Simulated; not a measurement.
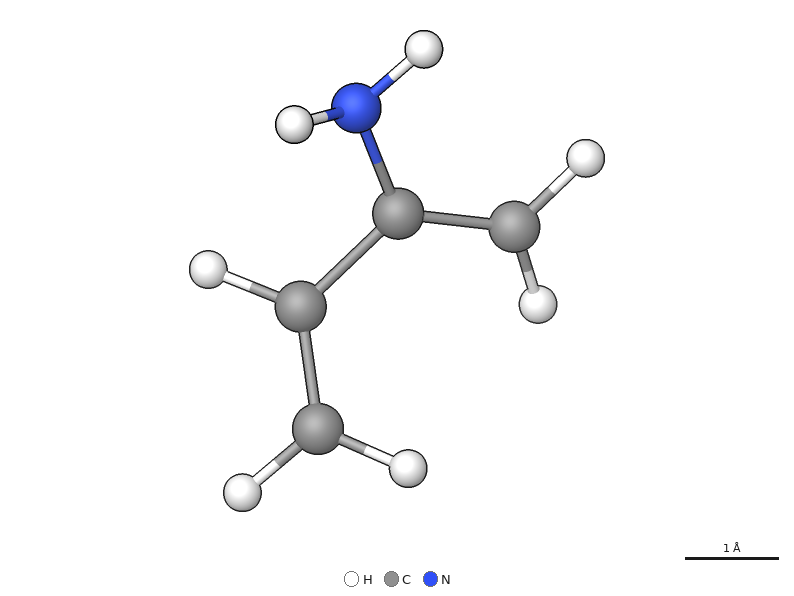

Ball-and-stick drawing of a structure.

The computed structure is the end point of a PBE0-D4/def2-TZVP optimisation.

Describe the molecule.

It has 12 atoms: 4 carbon, 7 hydrogen and 1 nitrogen (C₄H₇N). The point group is C1. Coordination, clear cases only: 4 C trigonal planar.

The parts below concern this one geometry. Atoms keep their numbers from picture to picture.

### Electronic properties

Method: RKS PBE0-D4/def2-TZVP.

Computed properties:

- dipole moment: 1.41 D
- harmonic zero-point energy: 269.5 kJ/mol
- dispersion correction: −18.3 kJ/mol

### Thermal motion

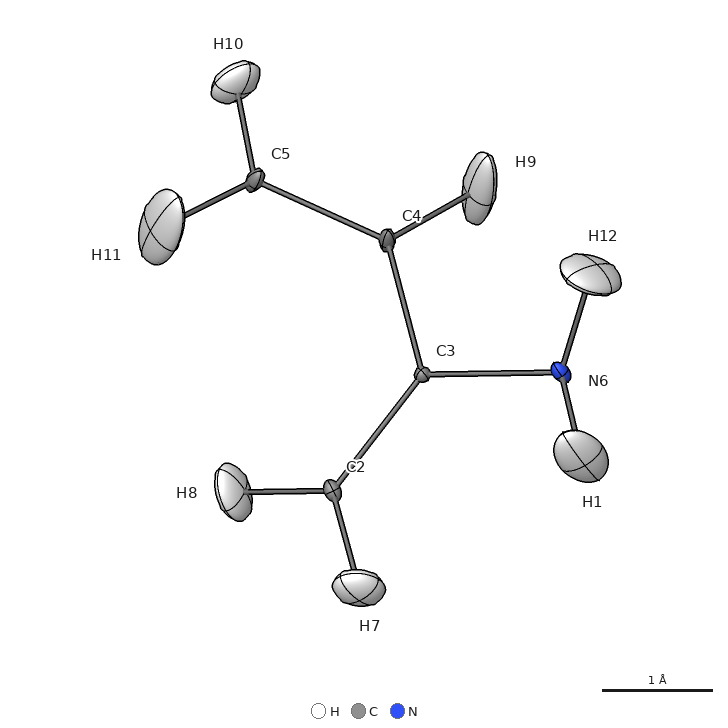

Displacement ellipsoids at the 50 % level, from the internal vibrations of the free molecule (harmonic, no overall translation or rotation; no half-axis is drawn under 0.075 Å). Vibrations computed with RKS PBE0-D4/def2-TZVP. Temperature: 400 K.

Question: Which atom has the largest mean-square displacement?

Answer: H11, with U_eq = 0.0534 Å².

Question: Does H11 move more along its bond or across it?

Answer: Across it: the root-mean-square amplitude is 0.081 Å along the bond and up to 0.355 Å across, since bending and torsion are softer than stretching.

Give the displacement parameters, one line for each set of equivalent atoms.

```csv
atom,U_eq (Å²),rms amplitudes (Å)
H1,0.0296,"0.079, 0.140, 0.251"
C2,0.0026,"0.036, 0.041, 0.069"
C3,0.0020,"0.035, 0.041, 0.056"
C4,0.0052,"0.034, 0.044, 0.112"
C5,0.0050,"0.030, 0.058, 0.103"
N6,0.0030,"0.035, 0.041, 0.079"
H7,0.0195,"0.089, 0.146, 0.171"
H8,0.0221,"0.079, 0.155, 0.190"
H9,0.0488,"0.082, 0.126, 0.352"
H10,0.0202,"0.086, 0.147, 0.178"
H11,0.0534,"0.078, 0.167, 0.355"
H12,0.0310,"0.079, 0.172, 0.239"
```

### Charges

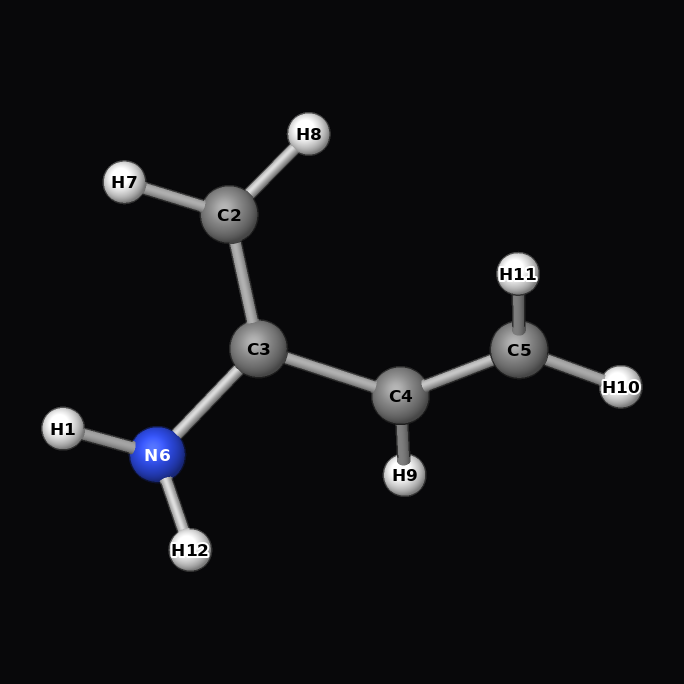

The questions are on Mulliken charges. Level of theory: RKS PBE0-D4/def2-TZVP.

Question: Which atom carries the highest charge (most positive or least negative)?

Answer: H12 (0.24 e).

Question: And the lowest?

Answer: N6 (−0.47 e).

List the Mulliken charges.

| atom | value (e) |
| --- | --- |
| H1 | 0.23 |
| C2 | −0.38 |
| C3 | 0.22 |
| C4 | −0.21 |
| C5 | −0.25 |
| N6 | −0.47 |
| H7 | 0.11 |
| H8 | 0.14 |
| H9 | 0.13 |
| H10 | 0.13 |
| H11 | 0.14 |
| H12 | 0.24 |

Mulliken values depend strongly on the basis set and can even reverse the polarity of a bond.

Wall-clock times with 12 atoms in the input: PBE0-D4/def2-TZVP, 45 s; PBE0-D4/def2-TZVP vibrational analysis, 2.1 min. They ran on 4 threads (processor not recorded). This isn't a like-for-like benchmark. The program was a development build.
